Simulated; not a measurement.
# Work function of Ag(110) under Sc

RPBE in the unnamed code; the work function is that of the covered face.

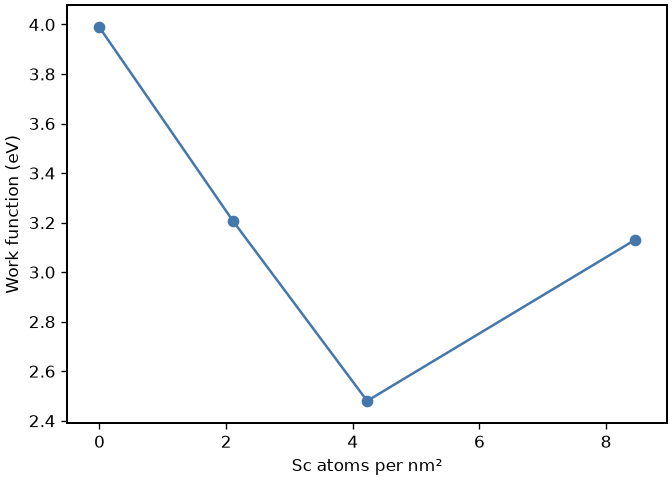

The clean face has 3.99 eV. With Sc the work function falls to 2.48 eV at 4.2 per nm², and then rises again to 3.13 eV. Sc was placed in hollows in every run. Whether layers this dense form on the real surface, or with other sites, isn't tested.

Values given without a source come from calculations.

Wall times in the study that this comes from, which may hold more runs than are used here (unnamed code, RPBE, cutoff 420 eV), all on 4 threads of Intel Xeon Platinum 8175M at 2.50GHz (Skylake/Cascade Lake), shared host:

| run | formula | atoms | k-mesh | wall time |
| --- | --- | --- | --- | --- |
| relaxation of atoms | Ag | 5 | 7×10×1 | 34 s |
| relaxation of atoms and DOS | ScAg20 | 21 | 4×5×1 | 34 min |
| relaxation of atoms and DOS | ScAg10 | 22 | 4×5×1 | 15 min |
| relaxation of atoms | ScAg5 | 6 | 7×10×1 | 1.7 min |
